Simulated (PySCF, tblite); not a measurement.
# C₄H₁₅NSeSi₂: geometry, infrared bands and NMR shifts

Wanted: the infrared bands and NMR shifts of C₄H₁₅NSeSi₂ (`CN(C)CC[SiH2][Se][SiH3]`), by calculation.

Programs: tblite 0.8.0 and PySCF 2.14.0, with density-fitted response routines of our own. Each step states its level of theory. These are calculated values for one molecule in the gas phase, unless marked as measured. Atoms are numbered from 0 throughout.

## 1. Starting geometry

23 atoms, charge 0, multiplicity 1; geometry from: force field or distance geometry start.

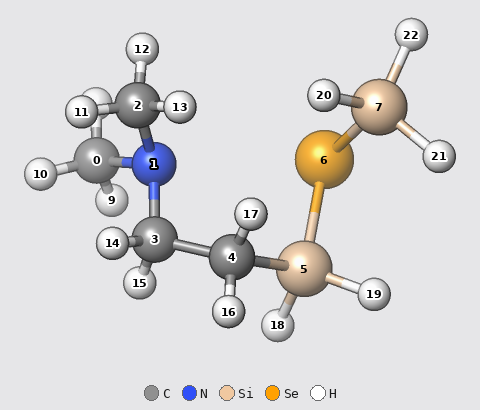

As it starts; carbon grey, nitrogen blue, silicon light orange, selenium orange, hydrogen white, atoms numbered.

## 2. Relaxing the molecule with GFN2-xTB

The job: settings as JSON, then the geometry in Å.

```
{"job": {"kind": "relax", "xc": "GFN2-xTB", "basis": "xTB"}, "charge": 0, "multiplicity": 1}
C      2.446000    -0.793900    -0.436900
N      1.154700    -0.327000     0.120600
C      1.059800    -0.785100     1.532200
C      1.047900     1.148500     0.024000
C     -0.418000     1.578600    -0.057100
Si    -1.225000     1.034700    -1.677900
Se    -1.365500    -1.237600    -1.827400
Si    -2.914200    -1.310600    -0.150900
H      2.528400    -1.899100    -0.348500
H      2.478000    -0.548000    -1.514700
H      3.297600    -0.317700     0.080000
H      1.887900    -0.396400     2.147600
H      1.049300    -1.890600     1.581800
H      0.097100    -0.445600     1.973300
H      1.521300     1.647300     0.910100
H      1.572400     1.527900    -0.858400
H     -0.458400     2.692600    -0.026300
H     -1.007900     1.190100     0.791000
H     -0.420000     1.541200    -2.795400
H     -2.564000     1.615300    -1.754900
H     -2.306000    -0.932700     1.128200
H     -4.023800    -0.389500    -0.461700
H     -3.442200    -2.675300    -0.033700
```

The run is started by

```sh
$ OMP_NUM_THREADS=1 python probes_run.py task.json out
```

The driver reads the jobs from task.json and runs them one after another.

Output:

```text
step      E/eV     max force
  0    -702.41763    1.025
  1    -702.48722    0.457
  2    -702.52438    0.389
  3    -702.53986    0.281
  4    -702.55397    0.210
  5    -702.56322    0.207
  6    -702.57071    0.221
  7    -702.57438    0.152
  8    -702.57685    0.116
  9    -702.57886    0.090
 10    -702.58093    0.107
 11    -702.58342    0.173
 12    -702.58684    0.206
 13    -702.59102    0.169
 14    -702.59486    0.118
 15    -702.59741    0.090
 16    -702.59915    0.116
 17    -702.60097    0.117
 18    -702.60306    0.106
 19    -702.60525    0.103
 20    -702.60756    0.126
 21    -702.61019    0.166
 22    -702.61308    0.150
 23    -702.61567    0.116
 24    -702.61762    0.092
 25    -702.61925    0.097
 26    -702.62091    0.107
 27    -702.62253    0.092
 28    -702.62390    0.098
 29    -702.62507    0.085
 30    -702.62627    0.107
 31    -702.62751    0.091
 32    -702.62845    0.064
 33    -702.62906    0.065
 34    -702.62964    0.055
 35    -702.63039    0.066
 36    -702.63126    0.086
 37    -702.63200    0.076
 38    -702.63249    0.043
 39    -702.63283    0.040
 40    -702.63314    0.049
 41    -702.63344    0.070
 42    -702.63375    0.068
 43    -702.63409    0.048
 44    -702.63447    0.056
 45    -702.63486    0.047
 46    -702.63526    0.055
 47    -702.63564    0.049
 48    -702.63601    0.044
 49    -702.63634    0.042
 50    -702.63662    0.042
 51    -702.63689    0.041
 52    -702.63718    0.052
 53    -702.63747    0.042
 54    -702.63771    0.034
 55    -702.63793    0.038
 56    -702.63815    0.038
 57    -702.63844    0.045
 58    -702.63877    0.034
 59    -702.63909    0.042
 60    -702.63935    0.033
 61    -702.63958    0.039
 62    -702.63981    0.035
 63    -702.64009    0.038
 64    -702.64037    0.036
 65    -702.64059    0.029
 66    -702.64077    0.029
 67    -702.64092    0.027
 68    -702.64105    0.028
 69    -702.64113    0.017
 70    -702.64118    0.015
 71    -702.64121    0.014
 72    -702.64125    0.017
 73    -702.64128    0.013
 74    -702.64131    0.012
 75    -702.64133    0.008
```

The steps of the relaxation: (not every step is listed)

| step | energy from step 0 (eV) | largest force (eV/Å) |
| --- | --- | --- |
| 0 | 0.0000 | 1.0250 |
| 1 | -0.0696 | 0.4574 |
| 2 | -0.1067 | 0.3894 |
| 3 | -0.1222 | 0.2810 |
| 4 | -0.1363 | 0.2099 |
| 5 | -0.1456 | 0.2071 |
| 6 | -0.1531 | 0.2207 |
| 7 | -0.1567 | 0.1516 |
| 8 | -0.1592 | 0.1158 |
| 14 | -0.1772 | 0.1175 |
| 20 | -0.1899 | 0.1264 |
| 26 | -0.2033 | 0.1068 |
| 32 | -0.2108 | 0.0637 |
| 38 | -0.2149 | 0.0435 |
| 44 | -0.2168 | 0.0558 |
| 50 | -0.2190 | 0.0416 |
| 56 | -0.2205 | 0.0384 |
| 62 | -0.2222 | 0.0354 |
| 68 | -0.2234 | 0.0279 |
| 70 | -0.2235 | 0.0154 |
| 71 | -0.2236 | 0.0136 |
| 72 | -0.2236 | 0.0165 |
| 73 | -0.2237 | 0.0132 |
| 74 | -0.2237 | 0.0121 |
| 75 | -0.2237 | 0.0081 |

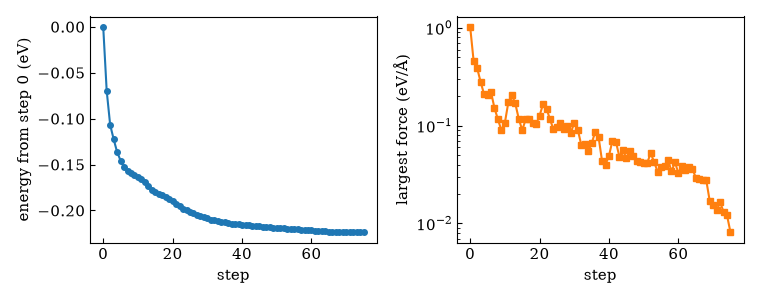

Energy and force, step by step.

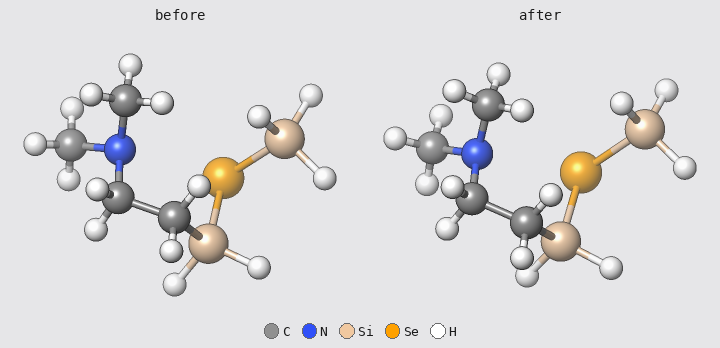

The geometry before (left) and after (right).

Close pairs (by a distance rule), those that changed most:

| bond | before (Å) | after (Å) | change (Å) |
| --- | --- | --- | --- |
| N1–C2 | 1.487 | 1.446 | -0.041 |
| C0–N1 | 1.482 | 1.446 | -0.036 |
| N1–C3 | 1.483 | 1.454 | -0.029 |
| C4–H16 | 1.115 | 1.090 | -0.025 |
| C2–H13 | 1.112 | 1.088 | -0.024 |
| C0–H8 | 1.112 | 1.089 | -0.023 |
| C3–H14 | 1.122 | 1.104 | -0.017 |
| C0–H9 | 1.106 | 1.089 | -0.017 |

The end geometry stands in the next job.

## 3. Infrared spectrum with GFN2-xTB

The job: settings as JSON, then the geometry in Å.

```
{"job": {"kind": "ir", "xc": "GFN2-xTB", "basis": "xTB"}, "charge": 0, "multiplicity": 1}
C      2.346346    -0.749693    -0.489928
N      1.154240    -0.188208     0.106247
C      0.925381    -0.738248     1.424337
C      1.134615     1.265495     0.106839
C     -0.297294     1.763031    -0.066425
Si    -1.089439     1.022556    -1.631738
Se    -1.365429    -1.245500    -1.624971
Si    -2.957618    -1.516367    -0.025588
H      2.238878    -1.832908    -0.529176
H      2.446038    -0.380983    -1.509380
H      3.263229    -0.506736     0.070198
H      1.767268    -0.549471     2.110901
H      0.777477    -1.814243     1.339487
H      0.026859    -0.300633     1.855117
H      1.582932     1.679675     1.027001
H      1.729032     1.621375    -0.738221
H     -0.294154     2.850073    -0.142189
H     -0.888370     1.509484     0.813890
H     -0.257486     1.264382    -2.806621
H     -2.422586     1.613272    -1.800802
H     -2.402305    -1.226768     1.294700
H     -4.061668    -0.601820    -0.306842
H     -3.360699    -2.910778    -0.131781
```

Output:

```text
mode    cm-1     km/mol
  1     -31.5      0.07
  2      29.2      0.88
  3      40.7      0.79
  4      59.4      0.97
  5      67.6      0.32
  6      86.1      1.48
  7     117.2      2.84
  8     206.1      1.16
  9     209.8      0.56
 10     222.1      0.94
 11     316.1      7.96
 12     348.4     33.28
 13     368.3     21.64
 14     401.9     19.56
 15     420.1      1.69
 16     431.9     21.12
 17     502.2     22.54
 18     509.1     39.87
 19     529.2     16.72
 20     611.4      2.23
 21     664.5    209.30
 22     700.1     56.17
 23     743.6    118.79
 24     748.0    465.84
 25     759.7    494.41
 26     767.1    148.39
 27     781.1    231.91
 28     878.5    109.27
 29     960.4      6.54
 30    1020.9     14.22
 31    1043.7      3.86
 32    1078.5      2.85
 33    1085.4     13.04
 34    1112.9     12.53
 35    1143.5     11.57
 36    1198.9     31.60
 37    1260.5     12.11
 38    1278.2      4.18
 39    1300.6      3.85
 40    1353.7     11.15
 41    1412.2      0.31
 42    1424.5      0.17
 43    1469.9      1.06
 44    1483.5      0.69
 45    1487.8      0.96
 46    1490.8      4.07
 47    1493.8      4.98
 48    1503.3      6.67
 49    2207.4    228.40
 50    2268.0    318.06
 51    2274.0    119.63
 52    2282.2    302.81
 53    2327.8    195.11
 54    2810.1     72.62
 55    2834.6     61.51
 56    2849.1    218.50
 57    2964.6     10.77
 58    2980.7     63.93
 59    2993.9     24.12
 60    3009.6      8.39
 61    3016.0     48.84
 62    3020.0     20.04
 63    3023.3     45.92
```

Which atoms move in the most intense modes:

| cm⁻¹ | km/mol | atoms |
| --- | --- | --- |
| 664 | 209.3 | H18 39 %, H19 34 %, C4 12 % |
| 748 | 465.8 | H22 31 %, H21 28 %, H20 14 %, H18 10 % |
| 760 | 494.4 | H22 38 %, H20 23 %, H21 13 % |
| 781 | 231.9 | H20 51 %, H21 37 % |
| 2207 | 228.4 | H19 96 % |
| 2268 | 318.1 | H20 72 %, H21 24 % |
| 2282 | 302.8 | H18 75 %, H21 16 % |
| 2849 | 218.5 | H10 79 %, H11 12 % |

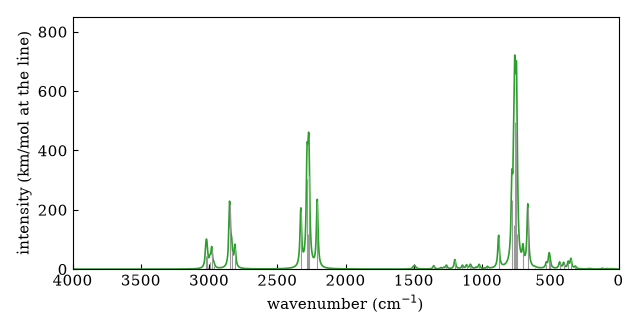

The infrared spectrum from these modes, unscaled. Lines are broadened to a width of 14 cm⁻¹ (Lorentzian).

## 4. Nuclear shieldings: PBE0/pcSseg-1

Same as in step 3 but for these lines:

```diff
@@ -1,2 +1,2 @@
-{"job": {"kind": "ir", "xc": "GFN2-xTB", "basis": "xTB"}, "charge": 0, "multiplicity": 1}
+{"job": {"kind": "nmr", "xc": "PBE0", "basis": "pcSseg-1"}, "charge": 0, "multiplicity": 1}
 C      2.346346    -0.749693    -0.489928
```

With the program's defaults for keys left out, this is: GIAO PBE0/pcSseg-1 NMR shielding, non-relativistic, gas phase.

Output:

```text
coarse grid: 83080 points
cycle   1  E = -3195.6223005915  dE = -4.757e-01  |g| = 7.456e-01  |ddm| = 4.276e+00
cycle   2  E = -3195.6215094942  dE =  7.911e-04  |g| = 5.196e-01  |ddm| = 1.004e+00
cycle   3  E = -3195.6682816379  dE = -4.677e-02  |g| = 1.742e-01  |ddm| = 6.917e-01
cycle   4  E = -3195.6755299541  dE = -7.248e-03  |g| = 4.269e-02  |ddm| = 2.052e-01
cycle   5  E = -3195.6758271708  dE = -2.972e-04  |g| = 1.161e-02  |ddm| = 4.201e-02
cycle   6  E = -3195.6758543978  dE = -2.723e-05  |g| = 1.690e-03  |ddm| = 9.328e-03
cycle   7  E = -3195.6758548058  dE = -4.080e-07  |g| = 6.923e-04  |ddm| = 2.237e-03
final grid: 173336 points
cycle   8  E = -3195.6758718110  dE = -2.389e-08  |g| = 9.037e-04  |ddm| = 2.651e-03
cycle   9  E = -3195.6758716552  dE =  1.557e-07  |g| = 1.208e-03  |ddm| = 2.045e-03
cycle  10  E = -3195.6758720163  dE = -3.611e-07  |g| = 8.185e-05  |ddm| = 1.178e-03
cycle  11  E = -3195.6758720176  dE = -1.337e-09  |g| = 9.858e-06  |ddm| = 8.309e-05
cycle  12  E = -3195.6758720177  dE = -2.592e-11  |g| = 5.274e-06  |ddm| = 1.609e-05
converged SCF energy = -3195.6758720177

GIAO shielding tensors (ppm)
atom      isotropic    diamagn.    paramagn.     s11        s22        s33       span
  0 C      138.097     246.317    -108.220    110.605    119.719    183.966     73.361
  1 N      220.534     324.526    -103.992    195.555    222.200    243.846     48.291
  2 C      141.778     249.079    -107.301    111.184    132.242    181.909     70.726
  3 C      128.183     249.006    -120.823    103.662    115.429    165.457     61.796
  4 C      171.176     253.688     -82.512    153.370    176.986    183.173     29.803
  5 Si     372.100     879.617    -507.517    303.972    398.956    413.371    109.399
  6 Se    2342.431    3005.441    -663.010   2176.042   2314.875   2536.377    360.335
  7 Si     409.913     879.902    -469.989    366.830    399.640    463.269     96.439
  8 H       29.344      31.010      -1.666     24.972     27.404     35.656     10.684
  9 H       29.352      31.643      -2.291     24.576     27.977     35.503     10.928
 10 H       29.682      29.422       0.260     26.026     26.499     36.521     10.495
 11 H       30.080      30.960      -0.880     26.195     27.196     36.848     10.653
 12 H       29.451      32.656      -3.206     24.898     28.529     34.925     10.027
 13 H       29.146      33.692      -4.546     24.700     28.608     34.130      9.430
 14 H       29.083      31.832      -2.749     24.203     28.390     34.655     10.453
 15 H       29.178      33.461      -4.282     24.764     29.304     33.467      8.704
 16 H       31.150      30.786       0.364     25.972     28.351     39.126     13.154
 17 H       30.290      33.726      -3.436     28.075     28.487     34.308      6.233
 18 H       26.882      29.595      -2.714     22.594     24.976     33.075     10.481
 19 H       26.655      28.960      -2.305     21.551     25.255     33.158     11.607
 20 H       26.879      30.546      -3.667     21.524     26.815     32.296     10.772
 21 H       26.875      28.642      -1.767     22.728     24.193     33.704     10.975
 22 H       26.977      28.761      -1.785     22.722     24.158     34.051     11.330
```

It took 2.6 min on 1 thread of Arm Neoverse N1, shared host; peak memory 1.2 GiB.

The references, computed at this level on geometries of the same kind, shield at (ppm): ¹H TMS 31.72, ¹³C TMS 186.9, ²⁹Si TMS 349.2, ¹⁵N NH3 267.7, ⁷⁷Se Me2Se 1758. Their shielding less the atom's gives the shift. The references are single molecules in the gas phase, so shifts against H2O, NH3, PH3, H3PO4 or CFCl3 are not on the usual liquid scales and can be off by tens of ppm. Atoms listed in one row are averaged.

| atoms | environment | σ (ppm) | δ (ppm) |
| --- | --- | --- | --- |
| C3 | sp3 CH2 bonded to N | 128.2 | 58.7 |
| C0, C2 | methyl carbon bonded to N | 139.9 | 47.0 |
| C4 | sp3 CH2 bonded to Si | 171.2 | 15.7 |
| H18, H19 | hydrogen on a silicon bonded to C, Se | 26.77 | 4.95 |
| H20, H21, H22 | hydrogen on a silicon bonded to Se | 26.91 | 4.81 |
| H14, H15 | hydrogen on an sp3 CH2 bonded to N | 29.13 | 2.59 |
| H8, H9, H10, H11, H12, H13 | hydrogen on a methyl carbon bonded to N | 29.51 | 2.21 |
| H16, H17 | hydrogen on an sp3 CH2 bonded to Si | 30.72 | 1.00 |
| N1 | amine nitrogen | 220.5 | 47.2 |
| Si5 | silicon bonded to C, Se, 2 H | 372.1 | -22.9 |
| Si7 | silicon bonded to Se, 3 H | 409.9 | -60.8 |
| Se6 | selenium bonded to 2 Si | 2342 | -584 |

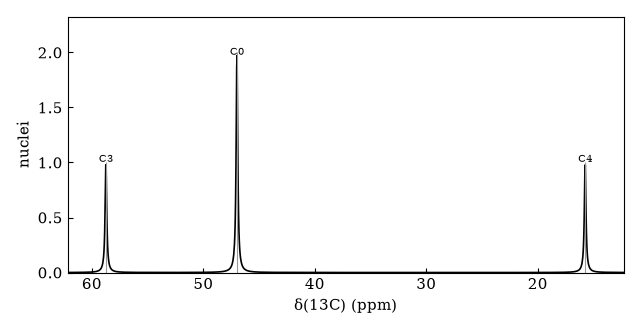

¹³C lines at the computed shifts, without couplings. Lines are broadened to a width of 0.17 ppm (Lorentzian).

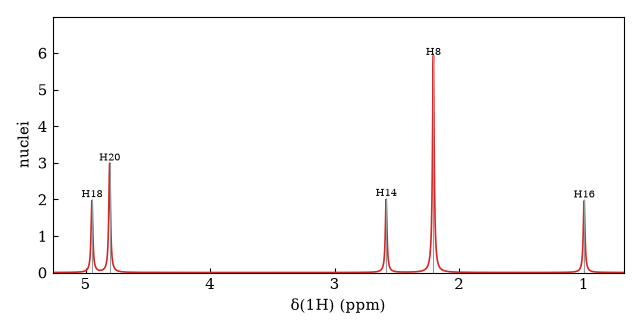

¹H lines at the computed shifts, without couplings. Lines are broadened to a width of 0.02 ppm (Lorentzian).

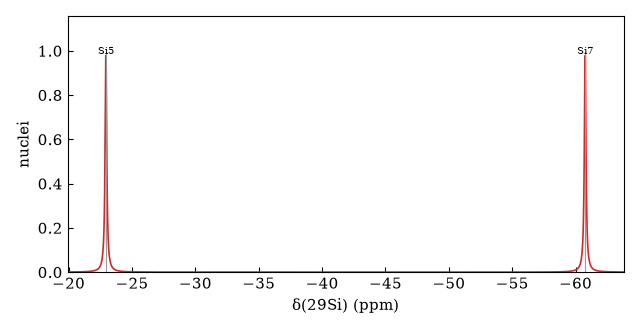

²⁹Si lines at the computed shifts, without couplings. Lines are broadened to a width of 0.15 ppm (Lorentzian).

The run also stored atomic charges by several schemes (e):

| atoms | Mulliken | IAO | Hirshfeld | ESP fit |
| --- | --- | --- | --- | --- |
| C0, C2 | -0.09 | -0.30 | -0.07 | -0.40 |
| N1 | -0.61 | -0.25 | -0.08 | 0.27 |
| C3 | -0.05 | -0.14 | -0.03 | -0.12 |
| C4 | -0.50 | -0.54 | -0.16 | -0.12 |
| Si5 | 0.65 | 0.63 | 0.30 | 0.21 |
| Se6 | -0.59 | -0.32 | -0.13 | -0.34 |
| Si7 | 0.49 | 0.48 | 0.27 | 0.25 |

Hirshfeld charges:

C0 -0.07; N1 -0.08; C2 -0.07; C3 -0.03; C4 -0.16; Si5 0.30; Se6 -0.13; Si7 0.27; H8 0.04; H9 0.04; H10 0.03; H11 0.03; H12 0.04; H13 0.04; H14 0.03; H15 0.04; H16 0.04; H17 0.04; H18 -0.07; H19 -0.08; H20 -0.08; H21 -0.07; H22 -0.07

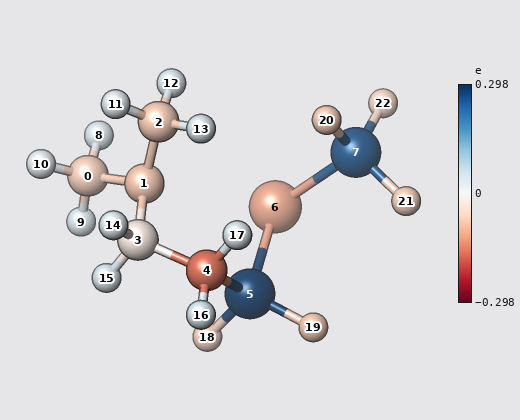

Hirshfeld charges, as colours on the atoms.

Mayer bond orders: C0–N1 0.98, N1–C2 0.97, N1–C3 0.96, C3–C4 1.04, C4–Si5 0.89, Si5–Se6 0.94, Se6–Si7 0.97.

The fields below are evaluated on a grid from the run's orbitals.

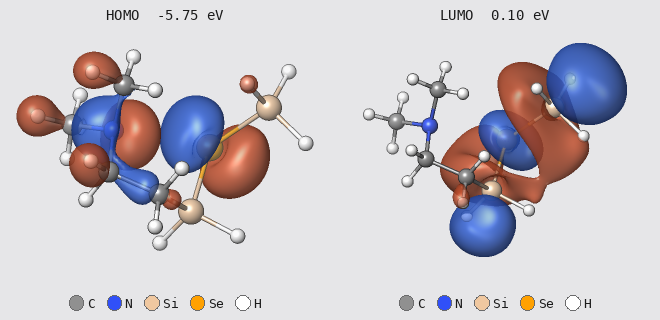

PBE0/pcSseg-1 orbitals near the gap, drawn at the value that encloses 70 % of each; the two colours are the two signs.

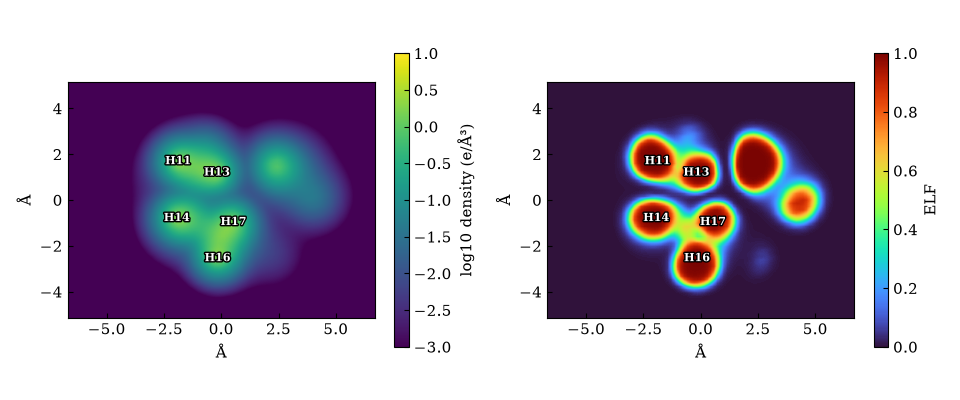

Density (left) and ELF (right) in a plane through or near 5 of the atoms.

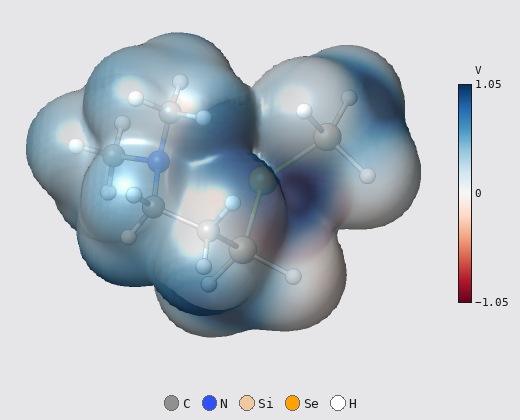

The potential that a unit positive charge feels on the 0.002 e/bohr³ surface, from -1.05 V near Se6 to 1.02 V near H21.

## 5. Outcome

```
                                                               quantity                             value
                              strongest single infrared mode (GFN2-xTB)              760 cm⁻¹, 494 km/mol
                                           zero-point energy (GFN2-xTB)                    111.5 kcal/mol
¹³C shifts against TMS (PBE0/pcSseg-1, means over atoms taken as alike)              58.7, 47.0, 15.7 ppm
 ¹H shifts against TMS (PBE0/pcSseg-1, means over atoms taken as alike)  4.95, 4.81, 2.59, 2.21, 1.00 ppm
                                 ¹⁵N shifts against NH3 (PBE0/pcSseg-1)                          47.2 ppm
                                ²⁹Si shifts against TMS (PBE0/pcSseg-1)                  -22.9, -60.8 ppm
                              ⁷⁷Se shifts against Me2Se (PBE0/pcSseg-1)                          -584 ppm
                                  surface potential, least and greatest                -1.05 V and 1.02 V
```

In words: Over 75 steps the energy fell by 0.224 eV; of the close pairs, N1–C2 changed most, 1.487 to 1.446 Å. The lowest mode is imaginary (32i cm⁻¹), so the xTB geometry is not a minimum. The strongest single mode, at 760 cm⁻¹, is carried by H22, H20, H21. GFN2-xTB is a fitted tight-binding method: band positions and strengths are rough. Its intensities can rank the bands wrongly. The most deshielded carbon is C3 (sp3 CH2 bonded to N), at 58.7 ppm: pulled downfield by the heteroatom. At PBE0/pcSseg-1: The largest span, 360 ppm, is at Se6, where the paramagnetic term is -663 ppm. Spin-orbit coupling is left out, which matters for shieldings and couplings at and beside the heavy atoms.
